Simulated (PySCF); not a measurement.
# C₅H₁₂OSi₂ (SMILES C=C[Si]1(O[SiH3])CCC1): what the fields show

Input

```
{"job": {"kind": "nmr", "xc": "PBE0", "basis": "pcSseg-1"}, "charge": 0, "multiplicity": 1}
C     -1.498903     2.554259    -0.305905
C     -0.529724     1.865456    -0.919767
Si     0.137651     0.244553    -0.292512
O      1.797458     0.337022    -0.337773
Si     3.207319    -0.512907    -0.162450
C     -0.739289    -0.426025     1.235620
C     -1.625863    -1.229520     0.242958
C     -0.702349    -1.288823    -1.006074
H     -1.896436     3.491245    -0.712105
H     -1.940900     2.214922     0.638087
H     -0.124986     2.266255    -1.859107
H      3.028640    -1.928752    -0.612695
H      4.264525     0.133876    -0.990842
H      3.636013    -0.515603     1.268302
H     -0.074138    -1.099828     1.800959
H     -1.261784     0.219394     1.956238
H     -1.952408    -2.214023     0.616195
H     -2.537266    -0.656601     0.007618
H     -0.037007    -2.167265    -0.961988
H     -1.200760    -1.278312    -1.985463
```

Command:

```sh
OMP_NUM_THREADS=1 python probes_run.py task.json out
```

Geometry: PBE0-D3(BJ)/def2-SVP.

Computed with PBE0/pcSseg-1, SCF density, gas phase, non-relativistic (PySCF 2.14.0).

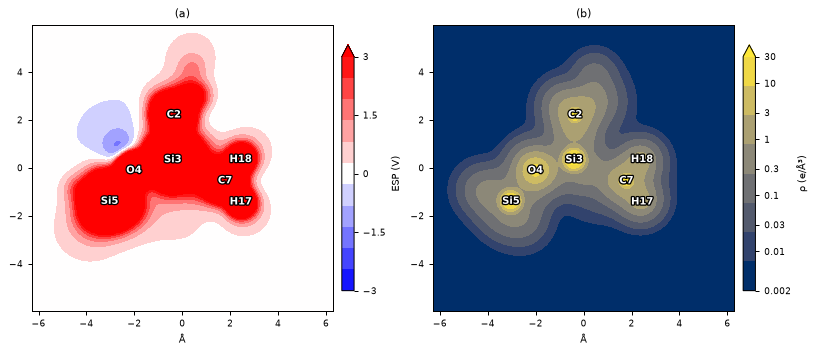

Figure 1. (a) molecular electrostatic potential; (b) electron density on the plane of atoms H17, C7 and H18.

What do the fields say about this system?

The plane passes through C, Si, O and H nuclei.
Si–O (1.66 Å): the density is about 1.1 e/Å³ at the midpoint.
C–Si (1.86 Å): the density is about 0.98 e/Å³ at the midpoint.
C–H (1.10 Å): the density is about 1.9 e/Å³ at the midpoint.
In this plane, outside the dense part of the molecule, the potential is most negative (−1.4 V) near O4.

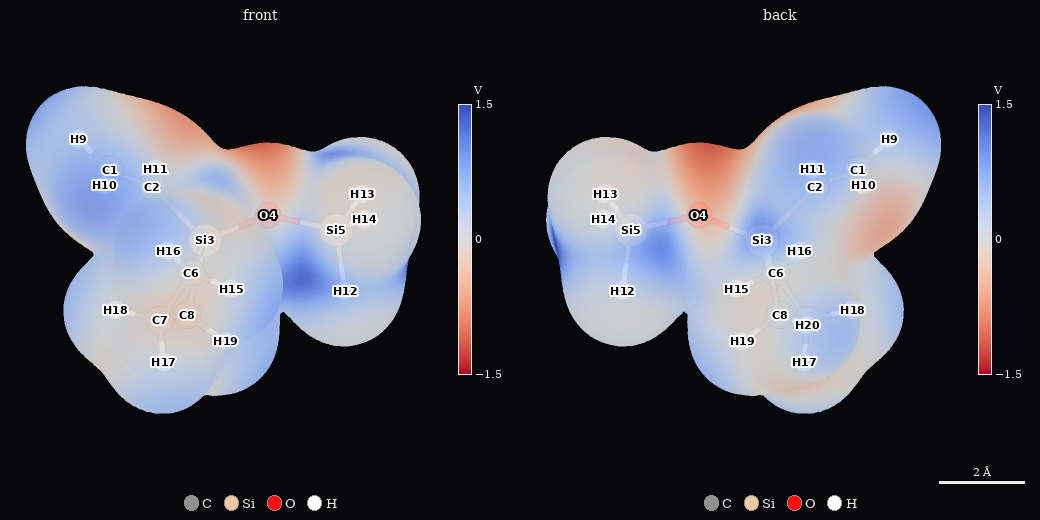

Figure 2. The molecular electrostatic potential painted on the density surface at 0.002 e/bohr³, seen from the front and from behind; the colour scale runs from red (negative) to blue (positive).

Describe the electrostatic potential map.

The most negative region (about −1.0 V) lies over O4, the most positive (about +1.3 V) over Si5. O4 is a likely acceptor of a hydrogen bond.

What dipole moment does the calculation give?

Its dipole moment is 0.59 D.

Cost: the PBE0/pcSseg-1 NMR shielding run behind this (20 atoms in its input) took 45 s of wall time on one thread of Arm Neoverse V2, with a peak memory of 0.98 GiB. The host was shared with other jobs.
